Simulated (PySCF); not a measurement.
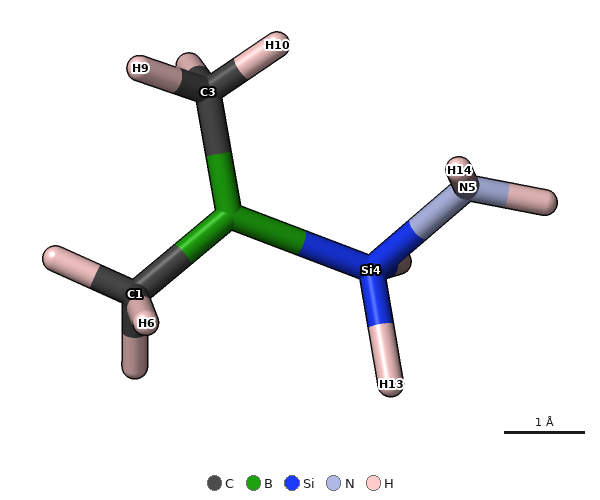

The structure as given in the input (stick view, seen on its broad side; atoms are numbered from 1 in the order of the input). Bond lengths as drawn: B–C 1.57 to 1.58 Å, B–Si 1.97 Å, C–H 1.09 Å, H–N 1.01 Å, H–Si 1.48 to 1.49 Å and N–Si 1.74 Å.

**Run report: C2H10BNSi, excited-state calculation**

- system: C2H10BNSi, SMILES CB(C)[SiH2]N
- method: TDA revPBE/def2-SVPD, vertical, gas phase, core orbitals frozen in the response (PySCF 2.14.0)

The geometry comes from this level: GFN2-xTB. It belongs to a series of runs on one base structure; here: revPBE/def2-SVPD; 1 states, TDA; guess sap; conv 1e-06.

### The input
```
{"job": {"kind": "uv", "xc": "revPBE", "basis": "def2-SVPD", "nstates": 1, "ntriplets": 2, "tda": true, "scf": {"guess": "sap", "conv": 1e-06}}, "charge": 0, "multiplicity": 1}
C     -1.677614     0.684595     0.974506
B     -0.568877    -0.060483     0.139049
C     -1.004082    -0.882057    -1.130721
Si     1.320472     0.004602     0.677344
N      2.286581     0.127104    -0.761870
H     -1.653504     1.740782     0.696100
H     -2.694409     0.339784     0.790657
H     -1.498376     0.662148     2.048547
H     -1.957761    -0.580941    -1.562855
H     -0.256150    -0.896764    -1.921424
H     -1.122572    -1.921820    -0.816486
H      1.845671    -1.222437     1.306929
H      1.661577     1.072133     1.654176
H      2.025644     0.811598    -1.453885
H      3.288986     0.129745    -0.661979
```

The first line tells a small driver script what to run in PySCF; the rest is the geometry in Å.

Hardware: 1 CPU thread, shared host.

Run as:
```bash
OMP_NUM_THREADS=1 python <driver script> task.json out
```

### The program's output
```
final grid: 110264 points
cycle   1  E = -425.5028721083  dE =  2.236e+01  |g| = 5.958e+00  |ddm| = 1.329e+02
cycle   2  E = -389.6162848214  dE =  3.589e+01  |g| = 9.213e+00  |ddm| = 1.412e+02
cycle   3  E = -439.1759649716  dE = -4.956e+01  |g| = 5.214e+00  |ddm| = 5.998e+01
cycle   4  E = -442.6008584836  dE = -3.425e+00  |g| = 3.865e+00  |ddm| = 1.503e+01
cycle   5  E = -450.5110942387  dE = -7.910e+00  |g| = 1.339e+00  |ddm| = 7.941e+00
cycle   6  E = -450.8795947544  dE = -3.685e-01  |g| = 6.658e-01  |ddm| = 3.127e+00
cycle   7  E = -451.0006929576  dE = -1.211e-01  |g| = 2.888e-01  |ddm| = 1.303e+00
cycle   8  E = -451.0198052875  dE = -1.911e-02  |g| = 1.392e-01  |ddm| = 4.632e-01
cycle   9  E = -451.0249389093  dE = -5.134e-03  |g| = 5.534e-02  |ddm| = 2.562e-01
cycle  10  E = -451.0257737039  dE = -8.348e-04  |g| = 1.641e-02  |ddm| = 1.177e-01
cycle  11  E = -451.0258382223  dE = -6.452e-05  |g| = 7.208e-03  |ddm| = 3.167e-02
cycle  12  E = -451.0258537815  dE = -1.556e-05  |g| = 1.188e-03  |ddm| = 1.158e-02
cycle  13  E = -451.0258542226  dE = -4.411e-07  |g| = 2.169e-04  |ddm| = 2.408e-03
converged SCF energy = -451.0258542226

Static polarisability (au): isotropic 78.912, principal 66.102 82.284 88.349

Singlet excitations
state   eV       nm        f      main configurations
  1   3.3010    375.6   0.00337   H->L 0.99

Triplet excitations (Tamm-Dancoff, eV): 3.1058 3.6335
```

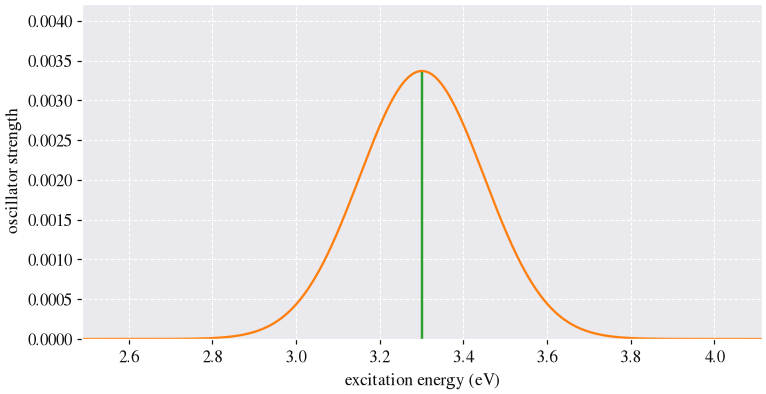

Computed excitations as sticks (degenerate states added up, dark ones marked on the axis), with a Gaussian envelope of 0.35 eV full width at half maximum, scaled to the tallest. Of the 1 states the lowest lies at 3.30 eV (f = 0.003); the strongest line is at 3.30 eV, or 376 nm (f = 0.003).

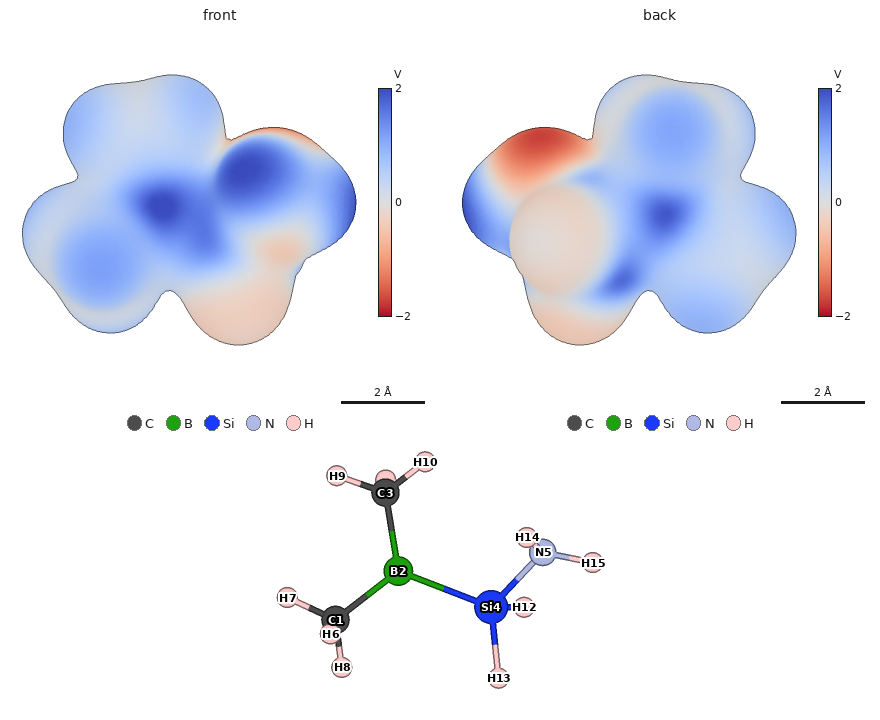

The molecular electrostatic potential painted on the density surface at 0.004 e/bohr³, seen face on and from behind; red is negative and blue positive. The bare structure is drawn below in the same view.

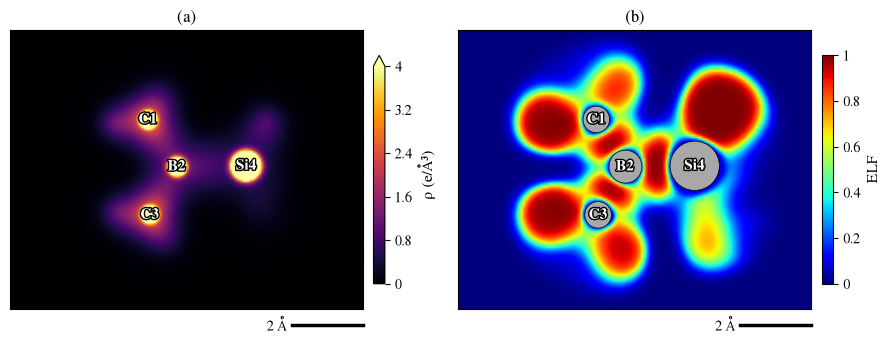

(a) electron density; (b) ELF on the plane of atoms C3, B2 and Si4. Grey discs, where drawn, cover atomic cores. The section cuts through C, B and Si sites.

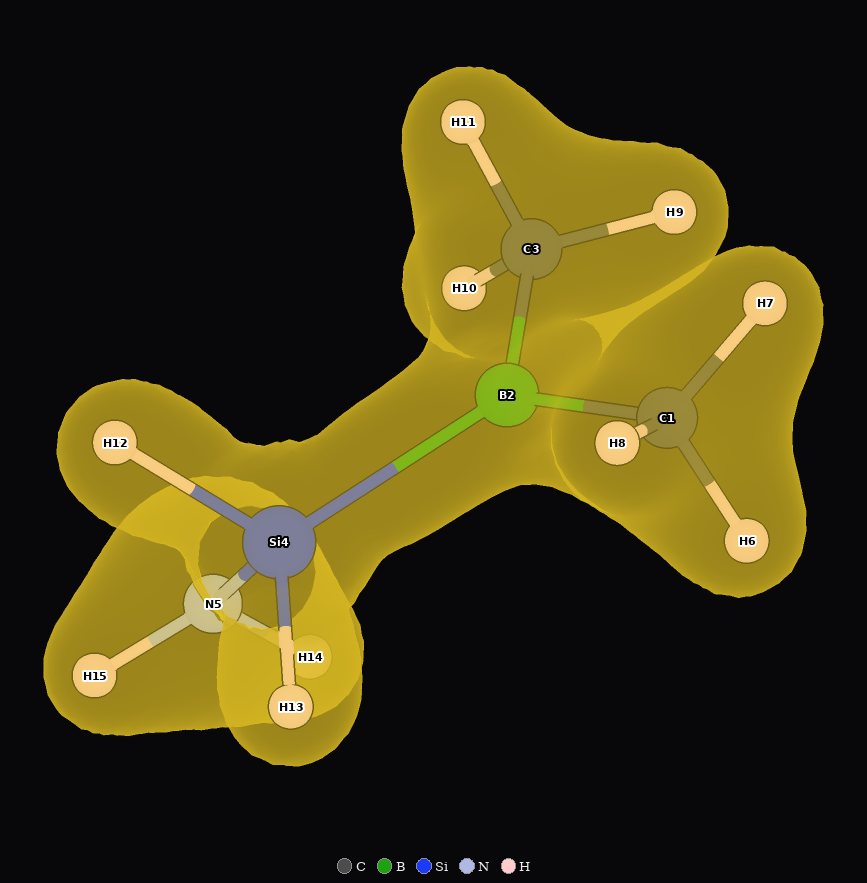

Isosurface of the total electron density at 0.5 e/Å³ (yellow), seen at an oblique angle. At this value the surface is in one piece. On the grid the lowest density along these lines, outside the cores, is 1.2 e/Å³ (C–B, 1.57 Å), 0.85 e/Å³ (Si–N, 1.74 Å), 0.77 e/Å³ (Si–B, 1.97 Å) and 2.3 e/Å³ (N–H, 1.01 Å).

### Results in brief

```csv
quantity,value
outcome,converged
total energy,−451.025854 hartree
HOMO,−5.60 eV
LUMO,−2.39 eV
dipole moment,1.12 D
mean polarisability,78.91 a.u.
lowest singlet excitation,3.30 eV
wall time,30 s
peak memory,0.52 GiB
```

Settings chosen away from the usual ones: revPBE/def2-SVPD; 1 states, TDA; guess sap; conv 1e-06.

Hardware: one thread of Arm Neoverse V1. The machine was shared with other jobs.
